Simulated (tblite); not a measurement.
## Geometry relaxation, with input and output: C$_{2}$H$_{8}$N$_{2}$SSi$_{3}$ (part 4 of 4)

The same run, continued: C$_{2}$H$_{8}$N$_{2}$SSi$_{3}$; GFN2-xTB geometry optimisation, gas phase (tblite 0.8.0). It belongs to a series of runs on one base structure; here: ring closed by a new Si-C bond.

Geometry of the input (Å):
```
N  3.3601  1.8304  -0.2258
C  2.7104  0.9855  -0.7002
Si 1.6611  -0.4051  -1.3586
Si 0.3645  -1.0975  0.3369
C  -1.4058  -1.5172  -0.1810
S  -2.2159  -0.7965  1.3202
Si -0.6157  0.6412  1.2787
N  -1.2292  1.8764  0.3145
H  2.4850  -1.5349  -1.8706
H  0.8112  0.0511  -2.5034
H  0.9830  -2.1110  1.2642
H  -1.5871  -2.5931  -0.2954
H  -1.7302  -1.0283  -1.1074
H  -0.3120  1.1165  2.6431
H  -2.2572  1.8143  0.3288
H  -1.0298  2.7772  0.7445
```

Trajectory as extended XYZ, continued:
```
16
Properties=species:S:1:pos:R:3:forces:R:3 step=96 energy=-614.58647
N     3.3413    1.8462   -0.6010    0.0020   0.0080  -0.0020
C     2.6797    0.9939   -0.9889    0.0000  -0.0060  -0.0100
Si    1.5655   -0.4047   -1.5250    0.0080   0.0160   0.0130
Si    0.3708   -0.9351    0.3959    0.0070  -0.0040   0.0000
C    -1.2981   -1.7866   -0.0775   -0.0170   0.0080   0.0150
S    -2.5745   -0.6428    0.5982    0.0030   0.0030  -0.0100
Si   -1.0172    0.5994    1.4680   -0.0010  -0.0090  -0.0150
N    -1.0240    2.1191    0.6603    0.0140  -0.0280  -0.0020
H     2.4916   -1.4187   -2.0431    0.0110   0.0020  -0.0020
H     0.8095    0.1410   -2.6562    0.0020   0.0120  -0.0030
H     1.1188   -1.8661    1.2664   -0.0050  -0.0020   0.0050
H    -1.4529   -2.7607    0.3801   -0.0090  -0.0130   0.0110
H    -1.4864   -1.8906   -1.1442   -0.0100  -0.0060  -0.0100
H    -1.2670    0.6445    2.9131    0.0070   0.0070   0.0100
H    -1.9038    2.5435    0.4136   -0.0270   0.0040  -0.0050
H    -0.3608    2.8267    0.9290    0.0170   0.0070   0.0050
16
Properties=species:S:1:pos:R:3:forces:R:3 step=99 energy=-614.58686
N     3.3419    1.8544   -0.6068   -0.0030  -0.0020  -0.0010
C     2.6819    0.9980   -0.9881    0.0180   0.0080  -0.0020
Si    1.5697   -0.4018   -1.5228   -0.0130  -0.0070   0.0090
Si    0.3685   -0.9372    0.3939   -0.0030  -0.0070  -0.0030
C    -1.3025   -1.7900   -0.0742   -0.0160   0.0090  -0.0020
S    -2.5782   -0.6430    0.5978    0.0090   0.0060  -0.0120
Si   -1.0189    0.5969    1.4651    0.0150   0.0080   0.0130
N    -1.0203    2.1168    0.6574   -0.0030  -0.0050   0.0000
H     2.4916   -1.4181   -2.0451    0.0110   0.0120   0.0060
H     0.8172    0.1506   -2.6529   -0.0060   0.0090  -0.0080
H     1.1128   -1.8681    1.2662    0.0080  -0.0100   0.0090
H    -1.4603   -2.7622    0.3875    0.0050  -0.0010  -0.0050
H    -1.4897   -1.8958   -1.1414   -0.0150  -0.0140   0.0090
H    -1.2614    0.6433    2.9124    0.0010   0.0050  -0.0070
H    -1.9011    2.5401    0.4090    0.0020   0.0030   0.0010
H    -0.3587    2.8251    0.9306   -0.0080  -0.0150  -0.0050
16
Properties=species:S:1:pos:R:3:forces:R:3 step=101 energy=-614.58703
N     3.3459    1.8559   -0.6125   -0.0010   0.0000   0.0020
C     2.6845    0.9989   -0.9899    0.0060  -0.0010  -0.0050
Si    1.5698   -0.4005   -1.5229   -0.0040   0.0000  -0.0010
Si    0.3669   -0.9376    0.3925   -0.0040  -0.0100   0.0030
C    -1.3044   -1.7920   -0.0729    0.0040  -0.0110  -0.0100
S    -2.5801   -0.6428    0.5922    0.0010   0.0170  -0.0010
Si   -1.0214    0.5959    1.4627    0.0120   0.0030   0.0130
N    -1.0217    2.1171    0.6582   -0.0190   0.0040  -0.0100
H     2.4940   -1.4167   -2.0433    0.0010   0.0160   0.0070
H     0.8203    0.1542   -2.6552    0.0000  -0.0010   0.0060
H     1.1113   -1.8646    1.2701    0.0040  -0.0060  -0.0020
H    -1.4618   -2.7632    0.3922    0.0050   0.0110  -0.0070
H    -1.4907   -1.9028   -1.1398   -0.0140  -0.0140   0.0050
H    -1.2650    0.6398    2.9096    0.0000   0.0050  -0.0010
H    -1.9028    2.5471    0.4213    0.0160  -0.0030   0.0030
H    -0.3525    2.8201    0.9263   -0.0060  -0.0090  -0.0030
16
Properties=species:S:1:pos:R:3:forces:R:3 step=103 energy=-614.58720
N     3.3467    1.8585   -0.6159    0.0000  -0.0030   0.0020
C     2.6854    1.0004   -0.9911   -0.0110  -0.0100  -0.0070
Si    1.5684   -0.3992   -1.5222    0.0070   0.0180  -0.0040
Si    0.3662   -0.9397    0.3927    0.0030  -0.0030   0.0050
C    -1.3053   -1.7933   -0.0725    0.0040  -0.0130  -0.0010
S    -2.5802   -0.6385    0.5844    0.0000   0.0140   0.0010
Si   -1.0212    0.5952    1.4622    0.0030  -0.0080  -0.0050
N    -1.0186    2.1165    0.6581   -0.0180   0.0120  -0.0070
H     2.4944   -1.4127   -2.0445    0.0010   0.0100   0.0070
H     0.8189    0.1558   -2.6548    0.0020  -0.0020   0.0130
H     1.1124   -1.8636    1.2726   -0.0010  -0.0060  -0.0080
H    -1.4634   -2.7611    0.3985    0.0000   0.0020   0.0020
H    -1.4920   -1.9121   -1.1381   -0.0080  -0.0070  -0.0070
H    -1.2719    0.6364    2.9072    0.0010   0.0070   0.0120
H    -1.8990    2.5491    0.4227    0.0220  -0.0070   0.0030
H    -0.3484    2.8173    0.9293   -0.0060  -0.0040  -0.0060
16
Properties=species:S:1:pos:R:3:forces:R:3 step=106 energy=-614.58736
N     3.3417    1.8649   -0.6167    0.0420   0.0440   0.0200
C     2.6847    1.0040   -0.9916   -0.0400  -0.0360  -0.0090
Si    1.5686   -0.3958   -1.5192   -0.0100  -0.0070  -0.0010
Si    0.3666   -0.9459    0.3944   -0.0010   0.0090  -0.0090
C    -1.3071   -1.7959   -0.0718   -0.0130   0.0220   0.0070
S    -2.5792   -0.6303    0.5768    0.0150  -0.0100  -0.0030
Si   -1.0172    0.5933    1.4632   -0.0040   0.0020  -0.0140
N    -1.0105    2.1133    0.6557   -0.0080  -0.0030   0.0060
H     2.4937   -1.4055   -2.0489    0.0070   0.0020   0.0080
H     0.8157    0.1615   -2.6473   -0.0090   0.0030  -0.0010
H     1.1116   -1.8718    1.2721    0.0030  -0.0130  -0.0040
H    -1.4701   -2.7588    0.4064   -0.0020  -0.0140   0.0110
H    -1.4959   -1.9217   -1.1361    0.0050  -0.0020  -0.0080
H    -1.2707    0.6389    2.9082    0.0010   0.0040   0.0020
H    -1.8886    2.5402    0.4035    0.0080  -0.0060   0.0020
H    -0.3509    2.8185    0.9399    0.0070   0.0070  -0.0070
16
Properties=species:S:1:pos:R:3:forces:R:3 step=108 energy=-614.58744
N     3.3416    1.8643   -0.6163   -0.0020  -0.0130  -0.0030
C     2.6833    1.0035   -0.9910    0.0040   0.0180   0.0110
Si    1.5674   -0.3963   -1.5196   -0.0040  -0.0040   0.0000
Si    0.3672   -0.9456    0.3949   -0.0010  -0.0010  -0.0030
C    -1.3066   -1.7955   -0.0718   -0.0010   0.0000   0.0000
S    -2.5784   -0.6309    0.5762    0.0020  -0.0030   0.0000
Si   -1.0175    0.5936    1.4625    0.0000   0.0010  -0.0010
N    -1.0108    2.1140    0.6565    0.0030  -0.0010   0.0040
H     2.4933   -1.4061   -2.0484    0.0040   0.0040   0.0070
H     0.8138    0.1611   -2.6473   -0.0070   0.0010   0.0010
H     1.1120   -1.8727    1.2726   -0.0010  -0.0060  -0.0100
H    -1.4696   -2.7594    0.4056    0.0000   0.0000   0.0030
H    -1.4934   -1.9207   -1.1369    0.0010  -0.0020   0.0020
H    -1.2704    0.6397    2.9078    0.0000   0.0020  -0.0020
H    -1.8885    2.5406    0.4034   -0.0010   0.0000   0.0000
H    -0.3510    2.8192    0.9405    0.0040   0.0040  -0.0070
16
Properties=species:S:1:pos:R:3:forces:R:3 step=110 energy=-614.58749
N     3.3402    1.8654   -0.6161   -0.0030  -0.0110  -0.0030
C     2.6811    1.0052   -0.9907   -0.0010   0.0100   0.0080
Si    1.5658   -0.3957   -1.5194    0.0010   0.0040   0.0040
Si    0.3680   -0.9478    0.3958   -0.0030  -0.0060   0.0020
C    -1.3067   -1.7963   -0.0712    0.0080  -0.0110  -0.0040
S    -2.5771   -0.6283    0.5713   -0.0070   0.0010   0.0040
Si   -1.0164    0.5930    1.4620    0.0010   0.0040   0.0060
N    -1.0080    2.1140    0.6578    0.0070  -0.0010  -0.0030
H     2.4934   -1.4034   -2.0489    0.0020   0.0040   0.0040
H     0.8094    0.1628   -2.6449   -0.0040  -0.0020   0.0010
H     1.1123   -1.8766    1.2726   -0.0030  -0.0010  -0.0130
H    -1.4718   -2.7592    0.4083    0.0010   0.0080   0.0010
H    -1.4917   -1.9243   -1.1364    0.0010  -0.0020   0.0040
H    -1.2711    0.6413    2.9072    0.0000  -0.0030  -0.0060
H    -1.8843    2.5384    0.3970   -0.0060   0.0020   0.0000
H    -0.3510    2.8206    0.9443    0.0060   0.0050  -0.0050
16
Properties=species:S:1:pos:R:3:forces:R:3 step=113 energy=-614.58765
N     3.3415    1.8684   -0.6183    0.0080   0.0140   0.0100
C     2.6770    1.0109   -0.9887   -0.0150  -0.0220  -0.0060
Si    1.5635   -0.3920   -1.5176    0.0030   0.0170   0.0060
Si    0.3672   -0.9526    0.3954   -0.0030   0.0020   0.0040
C    -1.3083   -1.7998   -0.0699    0.0020  -0.0030   0.0020
S    -2.5760   -0.6228    0.5620   -0.0120   0.0000   0.0050
Si   -1.0144    0.5917    1.4611    0.0030   0.0020   0.0010
N    -1.0008    2.1132    0.6580    0.0070   0.0010  -0.0080
H     2.4958   -1.3950   -2.0473    0.0000   0.0020  -0.0020
H     0.8030    0.1673   -2.6399    0.0000  -0.0050  -0.0020
H     1.1120   -1.8841    1.2678    0.0020  -0.0070  -0.0050
H    -1.4767   -2.7572    0.4186    0.0010  -0.0020   0.0040
H    -1.4935   -1.9374   -1.1336    0.0040   0.0020  -0.0010
H    -1.2751    0.6413    2.9049    0.0010  -0.0050  -0.0030
H    -1.8757    2.5352    0.3892   -0.0080   0.0050  -0.0010
H    -0.3468    2.8217    0.9468    0.0060  -0.0010  -0.0020
16
Properties=species:S:1:pos:R:3:forces:R:3 step=115 energy=-614.58772
N     3.3449    1.8675   -0.6184   -0.0030   0.0040   0.0080
C     2.6776    1.0112   -0.9870    0.0050  -0.0010  -0.0020
Si    1.5645   -0.3906   -1.5171   -0.0030   0.0030   0.0000
Si    0.3654   -0.9516    0.3934    0.0000   0.0020   0.0030
C    -1.3098   -1.7998   -0.0699   -0.0030   0.0060   0.0060
S    -2.5776   -0.6251    0.5676   -0.0050   0.0000   0.0000
Si   -1.0145    0.5922    1.4612    0.0000  -0.0020  -0.0050
N    -1.0028    2.1126    0.6555    0.0000   0.0030  -0.0040
H     2.4983   -1.3943   -2.0434   -0.0030   0.0040  -0.0020
H     0.8065    0.1675   -2.6414    0.0000  -0.0040  -0.0030
H     1.1109   -1.8844    1.2633    0.0040  -0.0080   0.0000
H    -1.4757   -2.7576    0.4184    0.0000  -0.0070   0.0020
H    -1.4974   -1.9363   -1.1334    0.0030   0.0020   0.0010
H    -1.2726    0.6413    2.9053    0.0010  -0.0020   0.0000
H    -1.8799    2.5362    0.3951    0.0020   0.0040  -0.0010
H    -0.3454    2.8202    0.9394    0.0010  -0.0050  -0.0040
```

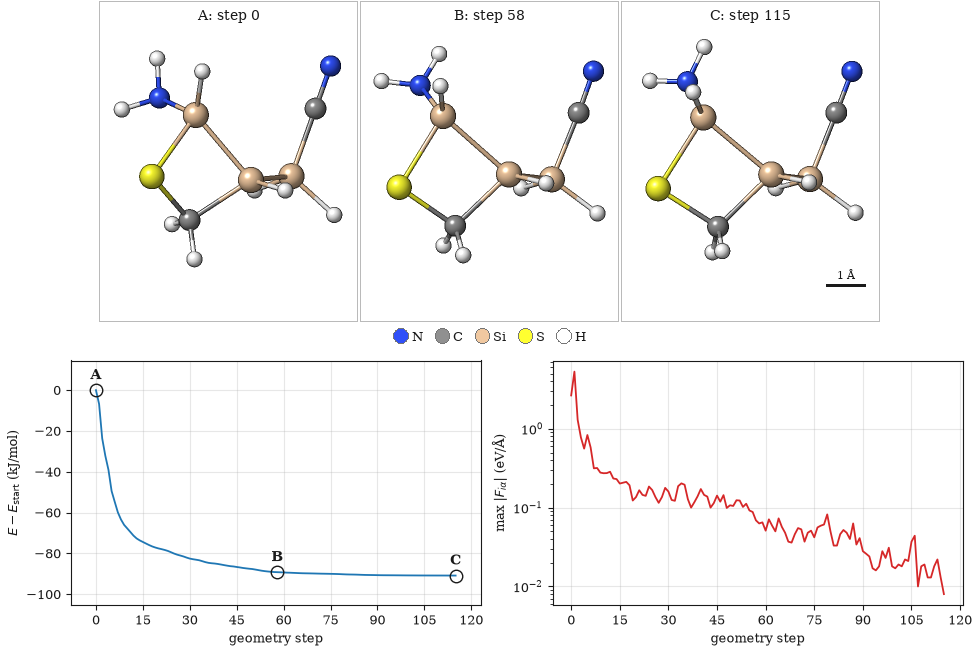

Fig. 1: Frames of the relaxation (ball-and-stick view, seen at a tilt) above the curves, on which the letters mark them (steps are counted from 0).

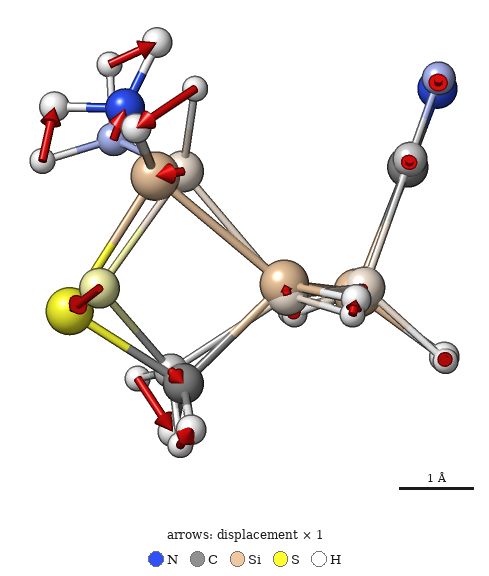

Fig. 2: Start (faint) and end (solid) with the displacements as red arrows, at true length (ball-and-stick view, seen at a tilt). The two geometries are laid on each other by the best rigid fit. H14 moves most after the best rigid fit: 1.13 Å. By element the largest moves are H 1.13 Å, S 0.88 Å, N 0.48 Å, Si 0.45 Å, C 0.31 Å. Among the contacts that change: Si4–Si7 2.207 → 2.330 Å, Si3–Si4 2.244 → 2.324 Å, Si4–C5 1.892 → 1.934 Å, Si7–N8 1.683 → 1.721 Å. Among the angles that change: Si3–Si4–Si7 109.6° → 121.5°, Si7–N8–H15 108.2° → 119.1°, Si7–N8–H16 109.6° → 119.6°. After 115 geometry steps the energy has fallen by 90.8 kJ/mol. The largest force component goes from 2.6 to 0.008 eV/Å. (Atoms are counted from 1 in the order of the input.)

Timing: the GFN2-xTB geometry optimisation behind this (16 atoms in its input) took 4.1 s (wall time) on one thread of Intel Xeon at 2.5 GHz, with a peak memory of 0.18 GiB. The host was shared with other jobs, which can slow a run.
